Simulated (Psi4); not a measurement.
**Energy and gradient calculation, with input and output: C4H5NO**

C4H5NO, SMILES Cc1ccon1, computed with HF/aug-cc-pVDZ, RHF (Psi4 1.11).

The geometry comes from this level: GFN2-xTB.

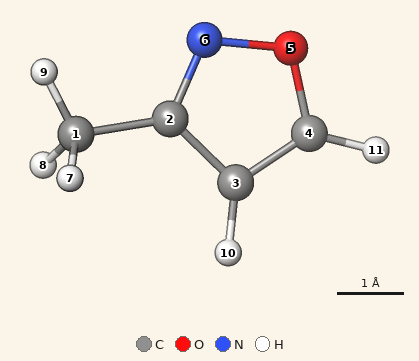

Fig. 1: The input geometry (ball-and-stick view, seen at a tilt; atoms are numbered from 1 in the order of the input). Bond lengths as drawn: C–C 1.36 to 1.48 Å, C–H 1.07 to 1.09 Å, C–N 1.31 Å, C–O 1.34 Å and N–O 1.35 Å.

Input file (calc.py):
```python
import psi4

psi4.set_memory('1600 MB')
psi4.set_num_threads(1)
psi4.set_output_file('c4h5no.out', False)

molecule = psi4.geometry("""
C     -0.366890    -0.324160     1.646820
C     -0.189790     0.141390     0.250080
C      0.604620    -0.448960    -0.772090
C      0.406090     0.367660    -1.840870
O     -0.425370     1.357500    -1.505130
N     -0.787450     1.208050    -0.209480
H      0.597660    -0.379020     2.148640
H     -0.811850    -1.318150     1.655340
H     -1.015090     0.364370     2.180700
H      1.211310    -1.327050    -0.707500
H      0.776790     0.358380    -2.846500
units angstrom
symmetry c1
""")

psi4.set_options(dict(basis='aug-cc-pVDZ', reference='rhf', scf_type='df', orbital_optimizer_package='ooo'))

result, w = psi4.gradient("scf", molecule=molecule, return_wfn=True)
print('gradient / Eh bohr^-1')
print(result.np.round(6))
print(f'energy = {w.energy():.10f} Eh')
```

Machine: 1 thread of AMD EPYC (Zen 3), 16 GiB of memory available, shared host.

Launched with:
```bash
python calc.py
```

The program's output:
```
Psi4 1.11 release

gradient() will perform analytic gradient computation.

   => Loading Basis Set <=

    Name: AUG-CC-PVDZ
    Role: ORBITAL
    Keyword: BASIS

         ---------------------------------------------------------
                                   SCF
                              RHF Reference
                        1 Threads,   1525 MiB Core
         ---------------------------------------------------------

  ==> Geometry <==

    Molecular point group: c1
    Full point group: C1

    Geometry (in Angstrom), charge = 0, multiplicity = 1:

       Center              X                  Y                   Z               Mass
    ------------   -----------------  -----------------  -----------------  -----------------
         C           -0.226984370625    -0.723272993690     2.046048828211    12.000000000000
         C           -0.049884370625    -0.257722993690     0.649308828211    12.000000000000
         C            0.744525629375    -0.848072993690    -0.372861171789    12.000000000000
         C            0.545995629375    -0.031452993690    -1.441641171789    12.000000000000
         O           -0.285464370625     0.958387006310    -1.105901171789    15.994914619570
         N           -0.647544370625     0.808937006310     0.189748828211    14.003074004430
         H            0.737565629375    -0.778132993690     2.547868828211     1.007825032230
         H           -0.671944370625    -1.717262993690     2.054568828211     1.007825032230
         H           -0.875184370625    -0.034742993690     2.579928828211     1.007825032230
         H            1.351215629375    -1.726162993690    -0.308271171789     1.007825032230
         H            0.916695629375    -0.040732993690    -2.447271171789     1.007825032230

  Running in c1 symmetry.

  Rotational constants: A =      0.31184  B =      0.11889  C =      0.08748 [cm^-1]
  Rotational constants: A =   9348.83168  B =   3564.25463  C =   2622.44976 [MHz]
  Nuclear repulsion =  225.100467078535331

  Charge       = 0
  Multiplicity = 1
  Electrons    = 44
  Nalpha       = 22
  Nbeta        = 22

  ==> Algorithm <==

  SCF Algorithm Type is DF.
  DIIS enabled.
  MOM disabled.
  Fractional occupation disabled.
  Guess Type is SAD.
  Energy threshold   = 1.00e-08
  Density threshold  = 1.00e-08
  Integral threshold = 1.00e-12

  ==> Primary Basis <==

  Basis Set: AUG-CC-PVDZ
    Blend: AUG-CC-PVDZ
    Number of shells: 79
    Number of basis functions: 183
    Number of Cartesian functions: 195
    Spherical Harmonics?: true
    Max angular momentum: 2

   => Loading Basis Set <=

    Name: (AUG-CC-PVDZ AUX)
    Role: JKFIT
    Keyword: DF_BASIS_SCF

  ==> Integral Setup <==

  DFHelper Memory: AOs need 0.177 GiB; user supplied 1.118 GiB.
  SCF_SUBTYPE=INCORE selected. In-core MEM_DF algorithm will be used.
  Using in-core AOs.

  ==> MemDFJK: Density-Fitted J/K Matrices <==

    J tasked:                   Yes
    K tasked:                   Yes
    wK tasked:                   No
    Memory [MiB]:              1144
    Algorithm:                 Core
    Schwarz Cutoff:           1E-12
    Mask sparsity (%):       0.2090
    Fitting Condition:        1E-10

   => Auxiliary Basis Set <=

  Basis Set: (AUG-CC-PVDZ AUX)
    Blend: AUG-CC-PVDZ-JKFIT
    Number of shells: 228
    Number of basis functions: 676
    Number of Cartesian functions: 781
    Spherical Harmonics?: true
    Max angular momentum: 3

  Minimum eigenvalue in the overlap matrix is 1.6208710062E-05.
  Reciprocal condition number of the overlap matrix is 1.2693825877E-06.
    Using symmetric orthogonalization.

  ==> Pre-Iterations <==

  SCF Guess: Superposition of Atomic Densities via on-the-fly atomic UHF (no occupation information).

   -------------------------
    Irrep   Nso     Nmo
   -------------------------
     A        183     183
   -------------------------
    Total     183     183
   -------------------------

  ==> Iterations <==

                           Total Energy        Delta E     RMS |[F,P]|

   @DF-RHF iter SAD:  -283.21698334660852   -2.83217e+02   0.00000e+00
   @DF-RHF iter   1:  -283.52098078146321   -2.83521e+02   2.60880e-03 ADIIS+DIIS
   @DF-RHF iter   2:  -283.64152444453703   -1.20544e-01   1.20877e-03 ADIIS+DIIS
   @DF-RHF iter   3:  -283.66480124649627   -2.32768e-02   4.03281e-04 EDIIS+DIIS
   @DF-RHF iter   4:  -283.66794768499051   -3.14644e-03   1.48824e-04 ADIIS+DIIS
   @DF-RHF iter   5:  -283.66838974889947   -4.42064e-04   2.88471e-05 DIIS
   @DF-RHF iter   6:  -283.66842489871897   -3.51498e-05   1.46346e-05 DIIS
   @DF-RHF iter   7:  -283.66843247200586   -7.57329e-06   6.49335e-06 DIIS
   @DF-RHF iter   8:  -283.66843510750368   -2.63550e-06   2.81363e-06 DIIS
   @DF-RHF iter   9:  -283.66843552058265   -4.13079e-07   1.14178e-06 DIIS
   @DF-RHF iter  10:  -283.66843555945252   -3.88699e-08   5.45180e-07 DIIS
   @DF-RHF iter  11:  -283.66843556900824   -9.55572e-09   9.93235e-08 DIIS
   @DF-RHF iter  12:  -283.66843556938841   -3.80169e-10   5.08276e-08 DIIS
   @DF-RHF iter  13:  -283.66843556948299   -9.45874e-11   2.14621e-08 DIIS
   @DF-RHF iter  14:  -283.66843556949527   -1.22782e-11   6.61155e-09 Converged
  Energy and wave function converged.

  ==> Post-Iterations <==

    Orbital Energies [Eh]
    ---------------------

    Doubly Occupied:

       1A    -20.655912     2A    -15.619026     3A    -11.320284
       4A    -11.285750     5A    -11.244817     6A    -11.242570
       7A     -1.516329     8A     -1.177409     9A     -1.078185
      10A     -0.990187    11A     -0.840468    12A     -0.783296
      13A     -0.727628    14A     -0.667117    15A     -0.629402
      16A     -0.590684    17A     -0.586625    18A     -0.558034
      19A     -0.542937    20A     -0.468027    21A     -0.407197
      22A     -0.366464

    Virtual:

      23A      0.031080    24A      0.038590    25A      0.050290
      26A      0.055772    27A      0.070420    28A      0.089860
      29A      0.098357    30A      0.106946    31A      0.126753
      32A      0.129685    33A      0.140161    34A      0.143233
      35A      0.145972    36A      0.147831    37A      0.166973
      38A      0.167133    39A      0.169316    40A      0.180092
      41A      0.195437    42A      0.221532    43A      0.223359
      44A      0.237159    45A      0.246065    46A      0.254125
      47A      0.262870    48A      0.285696    49A      0.294756
      50A      0.298592    51A      0.307019    52A      0.327842
      53A      0.332134    54A      0.358761    55A      0.368958
      56A      0.373162    57A      0.378437    58A      0.386446
      59A      0.406309    60A      0.423301    61A      0.435115
      62A      0.451201    63A      0.456470    64A      0.469118
      65A      0.474104    66A      0.488270    67A      0.512726
      68A      0.524985    69A      0.533187    70A      0.548980
      71A      0.562253    72A      0.573997    73A      0.575476
      74A      0.613615    75A      0.621649    76A      0.625863
      77A      0.630142    78A      0.643019    79A      0.651929
      80A      0.657881    81A      0.659074    82A      0.668884
      83A      0.690341    84A      0.701246    85A      0.717476
      86A      0.724667    87A      0.763976    88A      0.767763
      89A      0.780071    90A      0.797824    91A      0.801862
      92A      0.815311    93A      0.848944    94A      0.857616
      95A      0.896872    96A      0.908831    97A      0.935077
      98A      0.943392    99A      0.950468   100A      0.976899
     101A      0.991388   102A      1.019542   103A      1.023456
     104A      1.050310   105A      1.113524   106A      1.115390
     107A      1.135034   108A      1.143759   109A      1.154988
     110A      1.185547   111A      1.208546   112A      1.226339
     113A      1.265919   114A      1.282351   115A      1.314829
     116A      1.376469   117A      1.408799   118A      1.464581
     119A      1.481043   120A      1.493680   121A      1.527523
     122A      1.535671   123A      1.536048   124A      1.560076
     125A      1.596164   126A      1.641426   127A      1.647761
     128A      1.690734   129A      1.703867   130A      1.760429
     131A      1.765850   132A      1.792414   133A      1.812420
     134A      1.823644   135A      1.866505   136A      1.882045
     137A      1.885225   138A      1.915650   139A      1.935816
     140A      1.976120   141A      1.999999   142A      2.017777
     143A      2.042548   144A      2.110985   145A      2.122320
     146A      2.133331   147A      2.163468   148A      2.191658
     149A      2.253361   150A      2.263076   151A      2.295445
     152A      2.350411   153A      2.378849   154A      2.382703
     155A      2.461996   156A      2.487980   157A      2.525713
     158A      2.541491   159A      2.605219   160A      2.643693
     161A      2.648946   162A      2.702574   163A      2.707119
     164A      2.717298   165A      2.840883   166A      2.857562
     167A      2.859593   168A      2.923381   169A      2.997069
     170A      3.014231   171A      3.039270   172A      3.124129
     173A      3.186645   174A      3.203482   175A      3.334719
     176A      3.438972   177A      3.724245   178A      3.732285
     179A      3.811813   180A      3.858596   181A      4.026249
     182A      4.156988   183A      4.435532

    Final Occupation by Irrep:
              A
    DOCC [    22 ]
    NA   [    22 ]
    NB   [    22 ]

  @DF-RHF Final Energy:  -283.66843556949055

   => Energetics <=

    Nuclear Repulsion Energy =            225.1004670785353312
    One-Electron Energy =                -830.9411140132426681
    Two-Electron Energy =                 322.1722113652168105
    Total Energy =                       -283.6684355694905548

Computation Completed

Properties will be evaluated at   0.000000,   0.000000,   0.000000 [a0]

Properties computed using the SCF density matrix

 Multipole Moments:

 ------------------------------------------------------------------------------------
     Multipole            Electronic (a.u.)      Nuclear  (a.u.)        Total (a.u.)
 ------------------------------------------------------------------------------------

 L = 1.  Multiply by 2.5417464519 to convert [e a0] to [Debye]
 Dipole X            :         -0.6189787            1.3676660            0.7486873
 Dipole Y            :          2.9646469           -4.0260837           -1.0614368
 Dipole Z            :         -4.1179398            4.1441476            0.0262078
 Magnitude           :                                                    1.2991796

 ------------------------------------------------------------------------------------

	total time  =          5 seconds =       0.08 minutes

         ------------------------------------------------------------
                                   SCF GRAD
         ------------------------------------------------------------

  ==> Geometry <==

    Molecular point group: c1
    Full point group: C1

    Geometry (in Angstrom), charge = 0, multiplicity = 1:

       Center              X                  Y                   Z               Mass
    ------------   -----------------  -----------------  -----------------  -----------------
         C           -0.226984370625    -0.723272993690     2.046048828211    12.000000000000
         C           -0.049884370625    -0.257722993690     0.649308828211    12.000000000000
         C            0.744525629375    -0.848072993690    -0.372861171789    12.000000000000
         C            0.545995629375    -0.031452993690    -1.441641171789    12.000000000000
         O           -0.285464370625     0.958387006310    -1.105901171789    15.994914619570
         N           -0.647544370625     0.808937006310     0.189748828211    14.003074004430
         H            0.737565629375    -0.778132993690     2.547868828211     1.007825032230
         H           -0.671944370625    -1.717262993690     2.054568828211     1.007825032230
         H           -0.875184370625    -0.034742993690     2.579928828211     1.007825032230
         H            1.351215629375    -1.726162993690    -0.308271171789     1.007825032230
         H            0.916695629375    -0.040732993690    -2.447271171789     1.007825032230

  Nuclear repulsion =  225.100467078535331

  ==> Basis Set <==

  Basis Set: AUG-CC-PVDZ
    Blend: AUG-CC-PVDZ
    Number of shells: 79
    Number of basis functions: 183
    Number of Cartesian functions: 195
    Spherical Harmonics?: true
    Max angular momentum: 2

  ==> DFJKGrad: Density-Fitted SCF Gradients <==

    Gradient:                    1
    J tasked:                  Yes
    K tasked:                  Yes
    wK tasked:                  No
    Integrals threads:           1
    Memory [MiB]:             1144
    Schwarz Cutoff:          1E-12
    Fitting Condition:       1E-10

   => Auxiliary Basis Set <=

  Basis Set: (AUG-CC-PVDZ AUX)
    Blend: AUG-CC-PVDZ-JKFIT
    Number of shells: 228
    Number of basis functions: 676
    Number of Cartesian functions: 781
    Spherical Harmonics?: true
    Max angular momentum: 3

  -Total Gradient:
     Atom            X                  Y                   Z
    ------   -----------------  -----------------  -----------------
       1        0.002737730388    -0.000665415505    -0.005175331950
       2        0.011140659167    -0.024516434570     0.017561233903
       3       -0.000764043882    -0.008943960193     0.020153125299
       4        0.006479126576     0.001366511448    -0.020588038976
       5       -0.012424055557     0.014586588811     0.005353374890
       6       -0.004154897223     0.014490459966    -0.017225858713
       7       -0.000295914291    -0.000028272287    -0.001204375462
       8        0.000378445499     0.000569786241    -0.000848189862
       9        0.000034033815     0.000648724037    -0.001660830952
      10       -0.002719884086     0.003195890741     0.001222348415
      11       -0.000411200406    -0.000703878690     0.002412543407

	total time  =          3 seconds =       0.05 minutes
```

Standard output:
```
gradient / Eh bohr^-1
[[ 2.7380e-03 -6.6500e-04 -5.1750e-03]
 [ 1.1141e-02 -2.4516e-02  1.7561e-02]
 [-7.6400e-04 -8.9440e-03  2.0153e-02]
 [ 6.4790e-03  1.3670e-03 -2.0588e-02]
 [-1.2424e-02  1.4587e-02  5.3530e-03]
 [-4.1550e-03  1.4490e-02 -1.7226e-02]
 [-2.9600e-04 -2.8000e-05 -1.2040e-03]
 [ 3.7800e-04  5.7000e-04 -8.4800e-04]
 [ 3.4000e-05  6.4900e-04 -1.6610e-03]
 [-2.7200e-03  3.1960e-03  1.2220e-03]
 [-4.1100e-04 -7.0400e-04  2.4130e-03]]
energy = -283.6684355695 Eh
```

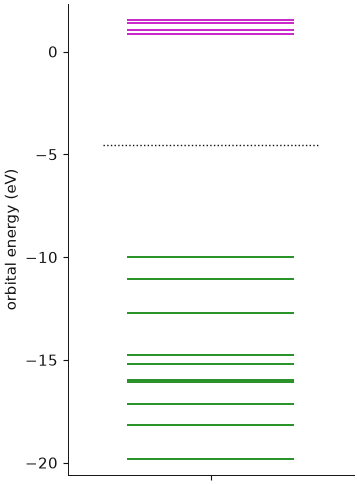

Fig. 2: Orbital energies near the frontier; the dotted line parts filled from empty levels, and levels within 0.02 eV of each other stand side by side. Highest filled −9.97 eV, lowest empty 0.85 eV, 10.82 eV apart.

Results in brief:

| quantity | value |
| --- | --- |
| outcome | converged |
| total energy | −283.668436 hartree |
| basis functions | 183 |
| largest force | 1.653 eV/Å |
| HOMO | −9.97 eV |
| LUMO | 0.85 eV |
| dipole moment | 3.30 D |
| wall time | 9.3 s |
| peak memory | 0.43 GiB |
